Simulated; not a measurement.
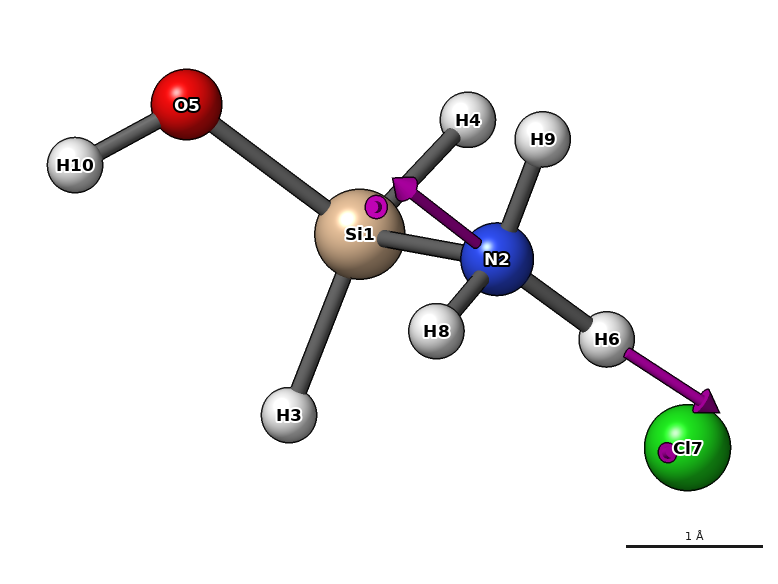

Arrows show the forces on the atoms, 2 Å of arrow for 1 eV/Å; forces under a tenth of the largest aren't drawn. Level of theory: PBE0-D4/def2-SVP.

Q: On which atom is the force largest, and how large is it?

A: On N2: 0.53 eV/Å.

Q: Along which bond is the force strongest?

A: N2–H6, now 1.110 Å: the forces push its atoms apart, so a first step downhill lengthens it.

List the force components in the frame of the picture (x right, y up, z towards the viewer), in eV/Å.

| atom | Fx | Fy | Fz |
| --- | --- | --- | --- |
| Si1 | 0.04 | 0.00 | −0.11 |
| N2 | −0.32 | 0.24 | 0.34 |
| H3 | 0.00 | 0.00 | 0.00 |
| H4 | −0.01 | −0.01 | −0.01 |
| O5 | −0.02 | −0.04 | 0.01 |
| H6 | 0.35 | −0.23 | −0.14 |
| Cl7 | −0.04 | −0.01 | −0.08 |
| H8 | 0.00 | 0.00 | 0.01 |
| H9 | 0.00 | 0.00 | −0.01 |
| H10 | −0.01 | 0.02 | −0.01 |

Timing: the PBE0-D4/def2-SVP run behind this (10 atoms in its input) took 38 s on 4 threads of Arm Neoverse V2. The command was `dft run in.yaml --threads 4 --pin off --events-out ev --progress --plain --max-ram 9574MiB`. The host was shared, so the time is rough. The program was a development build.
